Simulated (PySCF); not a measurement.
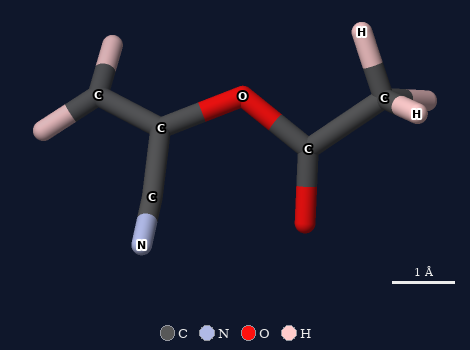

The input geometry (stick view, seen at a tilt). Bond lengths as drawn: C–C 1.32 to 1.51 Å, C–H 1.06 to 1.14 Å, C–N 1.13 Å and C–O 1.21 to 1.44 Å.

C₅H₅NO₂: spin–spin coupling calculation

C₅H₅NO₂ (1-cyanovinyl acetate), SMILES C=C(C#N)OC(C)=O, computed with B3LYP/pcseg-1 H:pcJ-1 indirect spin-spin coupling, non-relativistic, gas phase (PySCF 2.14.0).

The geometry comes from this level: GFN2-xTB, MD frame at 11601 fs, 300 K.

Input file:
```
{"job": {"kind": "j", "xc": "B3LYP", "basis": {"default": "pcseg-1", "H": "pcJ-1"}, "nuclei": ["H"]}, "charge": 0, "multiplicity": 1}
C     -0.182966    -5.763667    -1.001867
C      0.594404    -6.055488    -2.028822
C      0.076942    -6.360459    -3.309868
N     -0.366354    -6.787108    -4.263288
O      2.025239    -6.163699    -1.965472
C      2.777869    -5.889820    -3.092388
C      4.174415    -6.416652    -2.863371
O      2.379266    -5.295036    -4.068877
H     -1.195415    -5.525545    -1.207547
H      0.327633    -5.472309    -0.088352
H      4.566365    -7.094325    -3.614996
H      4.881796    -5.602901    -2.761066
H      4.146488    -6.979592    -1.875783
```

The first line tells a small driver script what to run in PySCF; the rest is the geometry in Å.

Launch command:
```bash
OMP_NUM_THREADS=1 python <driver script> task.json out
```

What the program printed:
```
coarse grid: 11768 points
cycle   1  E = -398.3453620790  dE =  1.307e+00  |g| = 9.756e-01  |ddm| = 3.722e+00
cycle   2  E = -397.5957232492  dE =  7.496e-01  |g| = 2.156e+00  |ddm| = 2.511e+00
cycle   3  E = -398.5181547300  dE = -9.224e-01  |g| = 3.444e-01  |ddm| = 1.901e+00
cycle   4  E = -398.5398162703  dE = -2.166e-02  |g| = 1.167e-01  |ddm| = 3.440e-01
cycle   5  E = -398.5421660269  dE = -2.350e-03  |g| = 3.100e-02  |ddm| = 9.718e-02
cycle   6  E = -398.5423835658  dE = -2.175e-04  |g| = 6.952e-03  |ddm| = 2.688e-02
cycle   7  E = -398.5423932093  dE = -9.643e-06  |g| = 3.131e-03  |ddm| = 8.327e-03
final grid: 116312 points
cycle   8  E = -398.6265604056  dE = -1.638e-05  |g| = 9.403e-03  |ddm| = 2.126e-02
cycle   9  E = -398.6265104918  dE =  4.991e-05  |g| = 1.794e-02  |ddm| = 2.103e-02
cycle  10  E = -398.6265791122  dE = -6.862e-05  |g| = 1.652e-03  |ddm| = 1.431e-02
cycle  11  E = -398.6265796409  dE = -5.287e-07  |g| = 4.929e-04  |ddm| = 1.455e-03
cycle  12  E = -398.6265796895  dE = -4.861e-08  |g| = 1.423e-04  |ddm| = 5.301e-04
cycle  13  E = -398.6265796930  dE = -3.569e-09  |g| = 6.700e-05  |ddm| = 1.429e-04
cycle  14  E = -398.6265796939  dE = -8.304e-10  |g| = 2.634e-05  |ddm| = 6.623e-05
```

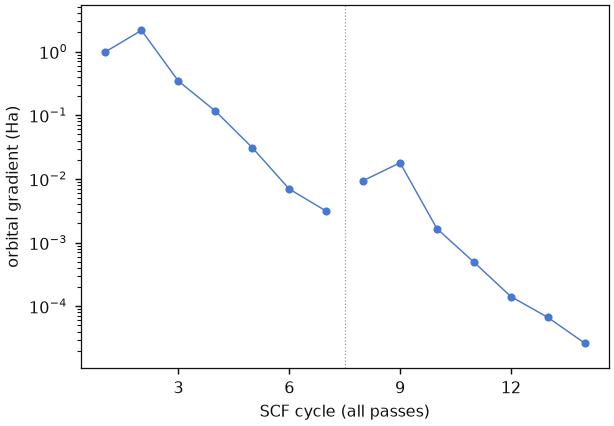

Convergence of the self-consistent field: orbital gradient against the SCF cycle. The dotted line marks the change from a coarse to the final integration grid. The first 7 cycles use a coarse grid, the final grid takes over at cycle 8, and the field converges after 14 cycles in all.

```
converged SCF energy = -398.6265796939

Indirect spin-spin couplings (Hz)
  i      j    bonds     total        FC       PSO       DSO        SD
  8 H    9 H    2      0.397     1.445     2.922    -3.969         -
  8 H   10 H    6     -0.197     0.156     0.673    -1.026         -
  8 H   11 H    6     -0.451    -0.114     0.637    -0.973         -
  8 H   12 H    6     -0.272     0.066     0.621    -0.960         -
  9 H   10 H    6     -0.285     0.012     0.592    -0.889         -
  9 H   11 H    6     -0.223    -0.062     0.296    -0.457         -
 10 H   11 H    2    -20.852   -20.431     2.184    -2.605         -
 10 H   12 H    2    -16.279   -15.899     1.881    -2.261         -
 11 H   12 H    2    -16.424   -16.045     1.892    -2.271         -
```

Summary:

| quantity | value |
| --- | --- |
| outcome | converged |
| total energy | −398.626580 hartree |
| HOMO | −7.98 eV |
| LUMO | −1.96 eV |
| dipole moment | 4.48 D |
| hardware | 1 CPU thread, shared host |
| wall time | 14 s |
| peak memory | 0.8 GiB |

Hardware used: one thread of Arm Neoverse V2. The machine was shared with other jobs.
